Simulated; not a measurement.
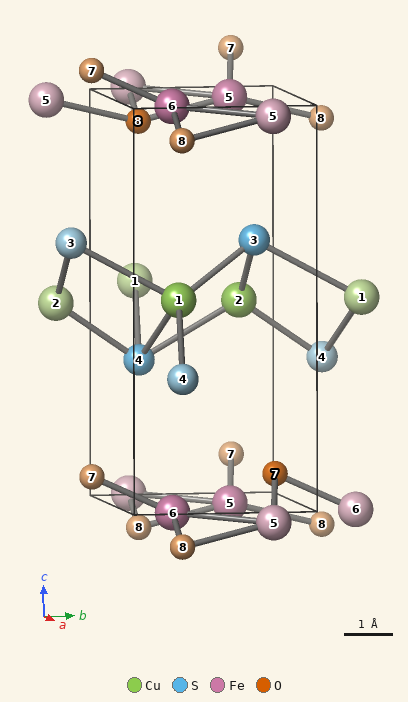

*The input geometry (ball-and-stick view of the cell of the calculation, set on other vectors, seen slightly off an axis; neighbours outside the cell are drawn fainter; atoms are numbered from 1 in the order of the input).*

**Run report: FeCuSO, single-point calculation (part 1 of 2)**

- system: FeCuSO (8 atoms in the cell)
- method: DFT with PBE, PAW plane waves, Ueff = 5.74 eV on Cu d; Ueff = 6.4 eV on Fe d, spin-polarised

The structure is a deliberately distorted cell. It belongs to a series of runs on one base structure; here: another self-consistent electronic state. Figures and captions count atoms from 1; the log counts them from 0 in places.

### The input
```yaml
crystal:
  lattice:
    - [3.97163, -0.074053, -0.023975]
    - [-0.074053, 3.881958, -0.009496]
    - [-0.05423, -0.021479, 8.528737]
  atoms:
    - { symbol: Cu, position: [0.699143, 0.236482, 0.485366], spin: 1.0 }
    - { symbol: Cu, position: [0.261181, 0.689223, 0.509644], spin: -1.0 }
    - { symbol: S, position: [0.260911, 0.338967, 0.345084] }
    - { symbol: S, position: [0.802588, 0.708191, 0.653859] }
    - { symbol: Fe, position: [0.298177, 0.746389, 0.01222], spin: 4.0 }
    - { symbol: Fe, position: [0.756231, 0.141848, 0.003026], spin: -4.0 }
    - { symbol: O, position: [0.179199, 0.211875, 0.914945] }
    - { symbol: O, position: [0.789258, 0.776437, 0.069745] }
kpoints:
  mp_grid: { grid: [5, 5, 2], shift: [0.5, 0.5, 0.5] }
magnetization:
  spin_polarized: true
scf:
  occupations: { method: fermi_dirac }
  lower_state_search: "off"
  max_iter: 200
hamiltonian:
  pseudopotentials: { kind: paw }
  xc: pbe
  hubbard:
    projectors: all-electron-ortho-atomic
    sites:
      - { species: Cu, l: d, u_eff: 5.74 }
      - { species: Fe, l: d, u_eff: 6.4 }
    double_counting: amf
basis:
  ecutwfc: 420
  fft_grid_basis: typed
output:
  forces: true
  stress: true
  eigenvalues: true
  bader: true
  populations: true
  elf: true
  write_potential: true
  volumetric_format: npy
  dos:
    e_range: [-12, 8]
    de: 0.05
    projected: { site_lists: { Cu: [Cu], Fe: [Fe], O: [O], S: [S] } }
  write_density: true
checkpoint:
  read: saved_state
```

Launched with:
```bash
dft run input.yaml --threads 1 --pin off --max-ram 2560MiB --backend cpu --events-out ev --progress --plain --runs-dir out
```

### What the program printed
```
Warning: checkpoint.read: basis.xc_grid differs: saved 1, current 2 (points along each axis for each point of the dense box; where the key is left out runs that use forces, runs that use the stress, dielectric runs by a finite field, finite-displacement phonons, runs of phonons.displacement_patterns under a GGA or a meta-GGA, phonons by method: dfpt, dielectric runs by the response, runs on support functions, runs on PAW files under a meta-GGA or a hybrid on one, runs at kind: all_electron or under a hybrid on a GGA, runs under a text's formulas of a gradient, and runs on PAW files that evaluate rPW86 or Becke's exchange or LYP's correlation can take a finer level, which can go by the root key accuracy; a number is taken as typed: the saved number, typed, holds this deck to the state's level, where the deck is accepted there); the SCF iterates at this deck's level from the saved density; a trajectory continued from that state goes on on another energy surface; basis.xc_grid: 1, typed and accepted, keeps it on the saved one
Cu: projections on atomic orbitals take those of the free atom [Ne] 3s2 3p6 3d10 4s1, of charge +0.00 (hamiltonian.pseudopotentials.projection_atoms); the dataset's partial waves leave at most 2.0e-6 of an orbital's norm unspanned inside its sphere
S: projections on atomic orbitals take those of the free atom [Ne] 3s2 3p4, of charge +0.00 (hamiltonian.pseudopotentials.projection_atoms); the dataset's partial waves leave at most 1.6e-7 of an orbital's norm unspanned inside its sphere
Fe: projections on atomic orbitals take those of the free atom [Ne] 3s2 3p6 3d6 4s2, of charge +0.00 (hamiltonian.pseudopotentials.projection_atoms); the dataset's partial waves leave at most 1.1e-6 of an orbital's norm unspanned inside its sphere
O: projections on atomic orbitals take those of the free atom [He] 2s2 2p4, of charge +0.00 (hamiltonian.pseudopotentials.projection_atoms); the dataset's partial waves leave at most 1.9e-8 of an orbital's norm unspanned inside its sphere
Engine: dft, aarch64-unknown-linux-gnu
Pseudopotentials: kind: paw
Pseudopotential: Cu, paw, valence charge 19, recommended cutoff 420 eV (normal), Cu.paw
Pseudopotential: S, paw, valence charge 6, recommended cutoff 420 eV (normal), S.paw
Pseudopotential: Fe, paw, valence charge 16, recommended cutoff 420 eV (normal), Fe.paw
Pseudopotential: O, paw, valence charge 6, recommended cutoff 420 eV (normal), O.paw
Functional definition: PBE
  parameter kappa = 0.804
  parameter beta = 0.06672455060314922
  exchange = pbe_x(kappa = kappa, mu = beta*pi^2/3)
  correlation = pbe_c(beta = beta)
Crystal: 8 atoms, lattice volume = 131.441 Å³
Basis set: ecut = 420 eV, 2575 PW (Γ), exchange–correlation on 54×54×120 points (8 copies of the dense FFT grid, shifted against one another)
Bands: 63, of which v1, the nominal top of the filled ones, is band 47 counted from 1 (46 counted from 0)
Symmetry: 1 space group operations
Space group: P1 (ITA 1), of the structure as read, at distance tolerance 5.1e-5 Å
Magnetic group: BNS 1.1 (UNI 1), of the structure as read, at distance tolerance 5.1e-5 Å
k-points: 25 of 50 (time reversal used)
Non-local potential: Cu, projectors of the file, l = 0: 3, l = 1: 2, l = 2: 3, l = 3: 1
Non-local potential: S, projectors of the file, l = 0: 2, l = 1: 2, l = 2: 2
Non-local potential: Fe, projectors of the file, l = 0: 3, l = 1: 2, l = 2: 3, l = 3: 1
Non-local potential: O, projectors of the file, l = 0: 2, l = 1: 2, l = 2: 1
PAW form: soft (Blöchl's): semilocal exchange-correlation on the pseudo side does not see the compensation charge
PAW one-centre angular grid: Cu, 590 points (default); XC on 64 Gauss nodes
PAW one-centre angular grid: S, 110 points (default); XC on 64 Gauss nodes
PAW one-centre angular grid: Fe, 590 points (default); XC on 64 Gauss nodes
PAW one-centre angular grid: O, 110 points (default); XC on 64 Gauss nodes
Initial density: read from a saved state, or passed on in memory by an earlier SCF of this step, an earlier step, the calling program or the single point that the run made first
Starting moments: Σ|m| = 10 μB on 4 of 8 sites; this step starts from the density that it was given
Initial wavefunctions: pseudopotential atomic-orbital guess
Functional: x = pbe(κ = 0.804, μ = 0.2195149727645171), c = pbe(β = 0.06672455060314922)
iter 1 solved again at ethr=5.80e-5 eV; its pass at ethr=3.10e-3 eV (dr2=5.45e-2 eV) is discarded
SCF iter   1: F=—  HF=-25150.324302 eV  |F-HF|=—  |Δ(HF+E_count)|=         —  Δρ=2.06e-2 (↑1.93e-2 ↓2.06e-2)  dr2=5.37e-2  dr2_m=3.32e-1  M=1.860 μB ∫|m|=3.438 μB  β_m=0.30  ethr=5.80e-5  ⟨swp⟩=2.4  Hψ=16898  notcnv=0
preconditioner: auto → Kerker (q_TF=auto, 2.580 Å⁻¹)  [metal: Δε(μ)=0.028 eV  Ē_g=10.334 eV  σ=0.100 eV  W_gap=0.07  n_scr=38 (ndim 8)  ℏωp=25.5 eV  f_vac=0.107  D(μ)=4.89/eV (n_scr^D=38)]
spin=Collinear: Kerker preconditioning applied to the charge; magnetization (m = ρ↑ − ρ↓) channel mixes plain (no charge-response kernel on spin).
SCF iter   2: F=—  HF=-25151.114548 eV  |F-HF|=—  |Δ(HF+E_count)|=   7.90e-1  Δρ=1.45e-2 (↑1.36e-2 ↓1.45e-2)  dr2=2.67e-2  dr2_m=1.62e-1  M=1.866 μB ∫|m|=3.434 μB  β_m=0.30  ethr=5.71e-5  ⟨swp⟩=2.0  Hψ=5429  notcnv=0
SCF iter   3: F=—  HF=-25151.564976 eV  |F-HF|=—  |Δ(HF+E_count)|=   4.50e-1  Δρ=8.46e-3 (↑8.26e-3 ↓8.46e-3)  dr2=5.76e-3  dr2_m=8.01e-2  M=1.847 μB ∫|m|=3.436 μB  β_m=0.30  ethr=2.84e-5  ⟨swp⟩=2.1  Hψ=5749  notcnv=0
SCF iter   4: F=—  HF=-25151.758501 eV  |F-HF|=—  |Δ(HF+E_count)|=   1.94e-1  Δρ=5.80e-3 (↑5.73e-3 ↓5.80e-3)  dr2=1.67e-3  dr2_m=3.95e-2  M=1.853 μB ∫|m|=3.439 μB  β_m=0.30  ethr=6.13e-6  ⟨swp⟩=2.0  Hψ=5504  notcnv=0  defer=7
SCF iter   5: F=—  HF=-25151.929351 eV  |F-HF|=—  |Δ(HF+E_count)|=   1.71e-1  Δρ=4.09e-3 (↑4.03e-3 ↓4.09e-3)  dr2=1.50e-3  dr2_m=1.94e-2  M=1.853 μB ∫|m|=3.440 μB  β_m=0.30  ethr=1.77e-6  ⟨swp⟩=2.3  Hψ=6174  notcnv=0  defer=7
SCF iter   6: F=—  HF=-25152.048943 eV  |F-HF|=—  |Δ(HF+E_count)|=   1.20e-1  Δρ=2.88e-3 (↑2.82e-3 ↓2.88e-3)  dr2=6.63e-4  dr2_m=9.54e-3  M=1.855 μB ∫|m|=3.440 μB  β_m=0.30  ethr=1.60e-6  ⟨swp⟩=2.0  Hψ=5489  notcnv=0  defer=14
SCF iter   7: F=—  HF=-25152.121051 eV  |F-HF|=—  |Δ(HF+E_count)|=   7.21e-2  Δρ=2.01e-3 (↑1.99e-3 ↓2.01e-3)  dr2=2.24e-4  dr2_m=4.70e-3  M=1.857 μB ∫|m|=3.441 μB  β_m=0.30  ethr=7.05e-7  ⟨swp⟩=2.0  Hψ=5460  notcnv=0  defer=14
SCF iter   8: F=—  HF=-25152.160485 eV  |F-HF|=—  |Δ(HF+E_count)|=   3.94e-2  Δρ=1.40e-3 (↑1.39e-3 ↓1.40e-3)  dr2=1.30e-4  dr2_m=2.32e-3  M=1.856 μB ∫|m|=3.441 μB  β_m=0.30  ethr=2.38e-7  ⟨swp⟩=2.0  Hψ=5479  notcnv=0  defer=14
SCF iter   9: F=—  HF=-25152.181076 eV  |F-HF|=—  |Δ(HF+E_count)|=   2.06e-2  Δρ=9.80e-4 (↑9.80e-4 ↓9.80e-4)  dr2=9.01e-5  dr2_m=1.14e-3  M=1.857 μB ∫|m|=3.441 μB  β_m=0.30  ethr=1.39e-7  ⟨swp⟩=2.0  Hψ=4736  notcnv=0  defer=14
Mixer restart at iter 9: flushing history
spin-set hold released at iteration 9 (site moments contracting): the magnetisation degrees of freedom join the quasi-Newton model from the next iteration; the mixer history was flushed
SCF iter  10: F=—  HF=-25152.191557 eV  |F-HF|=—  |Δ(HF+E_count)|=   1.05e-2  Δρ=6.89e-4 (↑6.89e-4 ↓6.89e-4)  dr2=6.25e-5  dr2_m=5.65e-4  M=1.857 μB ∫|m|=3.441 μB  β_m=0.65  ethr=9.59e-8  ⟨swp⟩=2.0  Hψ=4752  notcnv=0  defer=14
SCF iter  11: F=—  HF=-25152.202317 eV  |F-HF|=—  |Δ(HF+E_count)|=   1.08e-2  Δρ=1.27e-4 (↑1.27e-4 ↓1.23e-4)  dr2=6.68e-5  dr2_m=4.80e-7  M=1.858 μB ∫|m|=3.442 μB  β_m=0.55  ethr=6.65e-8  ⟨swp⟩=2.5  Hψ=6280  notcnv=0  defer=14
SCF iter  12: F=—  HF=-25152.202317 eV  |F-HF|=—  |Δ(HF+E_count)|=   7.08e-7  Δρ=7.54e-5 (↑6.88e-5 ↓7.54e-5)  dr2=2.81e-5  dr2_m=5.32e-7  M=1.858 μB ∫|m|=3.442 μB  β_m=0.59  ethr=6.65e-8  ⟨swp⟩=2.0  Hψ=4023  notcnv=0  defer=14
SCF iter  13: F=—  HF=-25152.202328 eV  |F-HF|=—  |Δ(HF+E_count)|=   1.05e-5  Δρ=4.80e-5 (↑4.80e-5 ↓3.65e-5)  dr2=1.25e-5  dr2_m=3.57e-7  M=1.859 μB ∫|m|=3.442 μB  β_m=0.62  ethr=2.99e-8  ⟨swp⟩=2.3  Hψ=4191  notcnv=0  defer=14
SCF iter  14: F=—  HF=-25152.202334 eV  |F-HF|=—  |Δ(HF+E_count)|=   6.68e-6  Δρ=2.00e-5 (↑1.99e-5 ↓2.00e-5)  dr2=2.96e-6  dr2_m=4.85e-8  M=1.859 μB ∫|m|=3.442 μB  β_m=0.68  ethr=1.33e-8  ⟨swp⟩=2.0  Hψ=4457  notcnv=0  defer=14
SCF iter  15: F=—  HF=-25152.202336 eV  |F-HF|=—  |Δ(HF+E_count)|=   1.93e-6  Δρ=3.00e-5 (↑3.00e-5 ↓1.99e-5)  dr2=4.09e-6  dr2_m=1.37e-7  M=1.859 μB ∫|m|=3.442 μB  β_m=0.56  ethr=3.14e-9  ⟨swp⟩=2.0  Hψ=4781  notcnv=0  defer=14
SCF iter  16: F=—  HF=-25152.202336 eV  |F-HF|=—  |Δ(HF+E_count)|=   4.37e-8  Δρ=9.85e-6 (↑9.34e-6 ↓9.85e-6)  dr2=3.22e-7  dr2_m=4.07e-8  M=1.859 μB ∫|m|=3.443 μB  β_m=0.71  ethr=3.14e-9  ⟨swp⟩=2.5  Hψ=4470  notcnv=0  defer=14
SCF iter  17: F=—  HF=-25152.202337 eV  |F-HF|=—  |Δ(HF+E_count)|=   5.56e-7  Δρ=1.54e-5 (↑1.50e-5 ↓1.54e-5)  dr2=1.28e-6  dr2_m=3.25e-8  M=1.859 μB ∫|m|=3.443 μB  β_m=0.63  ethr=3.43e-10  ⟨swp⟩=2.0  Hψ=5511  notcnv=0  defer=14  recentre
SCF iter  18: F=-25152.202337 eV  HF=-25152.202337 eV  |F-HF|=1.90e-8  |Δ(HF+E_count)|=   1.68e-7  Δρ=5.51e-6 (↑5.20e-6 ↓5.51e-6)  dr2=6.56e-8  dr2_m=1.55e-8  M=1.859 μB ∫|m|=3.443 μB  ethr=1.06e-10  ⟨swp⟩=6.4  Hψ=19658  notcnv=0
SCF 1 converged in 18 iterations: F = -25152.202337 eV  dr2 = 6.56e-8
  greatest PAW one-centre occupation: 1.003 electrons in one spin orbital (limit 2), on the Fe atom at site 4 (counted from 0), in its partial waves of l = 1
```

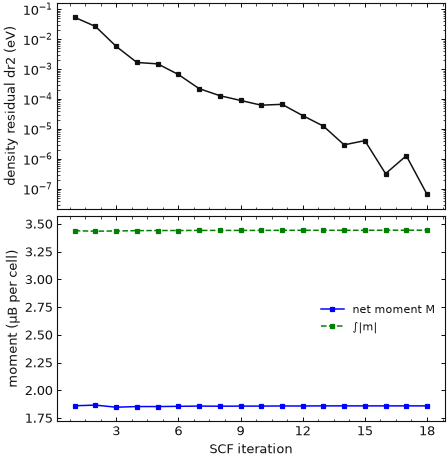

*Convergence of the self-consistent field: density residual dr2 and magnetic moment against the SCF iteration.*

The residual comes down, with one marked jump up, by a factor of about 4, at step 17. The net moment stays at 1.9 μB per cell.

```
SCF converged after 18 iterations
Magnetization: 1.8592 μB (47.9296 up, 46.0704 down)
Absolute magnetization: 4.1171 μB (∫|ρ↑−ρ↓|, with the PAW one-centre terms)
Spin contamination: 2.4997 ħ² per cell (⟨S²⟩ above its minimum at these occupations)
Per-site moments (μB) at R_I (Å): [(0.01243567719145043, 0.8871853828208065), (0.01616141205989118, 0.8041796716350008), (0.0038291818762715936, 0.8041796716350008), (0.010744140818595115, 0.913249251056398), (1.5873044752971992, 0.8269028655012025), (-0.023459556851450507, 0.635563881696942), (-0.021524874064931976, 0.7672991293463827), (0.06581772630988, 0.635563881696942)]
Free energy (F): -25152.202337 eV
Harris-Foulkes:  -25152.202337 eV  (|F-HF|=1.90e-8)
Internal energy: -25152.041214 eV  (E = F + TS)
E sigma→0 (E₀):  -25152.121775 eV
Entropy (-TS):   -0.161123 eV (-20.140 meV/atom)
Fermi energy:    7.676172 eV
--- Per-component energies (eV) ---
  E_band       = -1861.942958
  E_kinetic    = 1847.357264
  E_local      = -19558.588114  (includes V_loc(G=0)·N_el)
  E_nonlocal   = 1393.992518
  E_hartree    = 8475.998200
  E_xc         = -747.003845
  E_vxc        = -884.659076  (∫ρ·V_xc dr)
  E_hubbard    = -10.395711  (on-site DFT+U / exact-exchange correction)
  E_vhub       = -20.791445  (the Hubbard potential's part of the band-sum identity)
  E_paw        = -7581.756576  (= ΣΔE_a)
  E_vpaw       = -1591.256958  (= ΣTr[D̂ρ^β])
  E_aug_tail   = 0.007093  (compensation charges beyond the density's cutoff)
  E_ewald      = -8971.652042
  E_smearing   = -0.161123  (= −TS)
  E_closure    = 0.000000  (closes the sum)
  Σ components = -25152.202337   (vs F -25152.202337, Δ=0.00e0)
DFT+U double counting: amf (around mean field; hamiltonian.hubbard.double_counting)
```

Cost: the run behind this (8 atoms in its input) took 5.8 min on one thread of Arm Neoverse N1, with a peak memory of 0.73 GiB. The host was shared, and the program was a development build.
